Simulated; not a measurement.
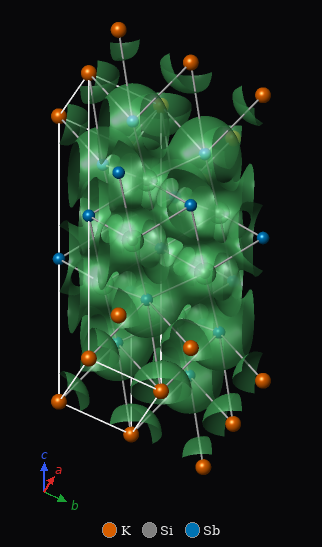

KSi2Sb3. Isosurface of the valence charge density (pseudo) at 0.2 e/Å³ (green), seen at an oblique angle. Sticks mark near contacts.

Space group P-3m1; a cell that goes back to a database of computed crystals (as listed there, or changed since), not necessarily the ambient phase; started from the CaSm2S3-164 prototype, which need not be the ambient phase.

All numbers below come from DFT, r2SCAN+rVV10, plane waves, PAW.

> Which contacts does the surface bridge?

At this value the density is joined into sheets; it holds about 85 % of the electrons treated as valence (semicore included). It bridges the sampled Si–Sb (2.68 Å) and Si–Sb (2.89 Å) contacts, where the density stays above the isovalue. It is pinched off along the sampled K–Sb (3.57 Å) contacts. On the grid the lowest density along these lines, outside the cores, is 0.42 e/Å³ (Si–Sb, 2.68 Å), 0.07 e/Å³ (K–Sb, 3.57 Å) and 0.29 e/Å³ (Si–Sb, 2.89 Å).

Cost: the r2SCAN+rVV10 single point behind this (6 atoms in its input) took 43 s of wall time on 2 threads of Arm Neoverse V2, with a peak memory of 1.2 GiB. The host was shared, so the time is rough. The program was a development build.
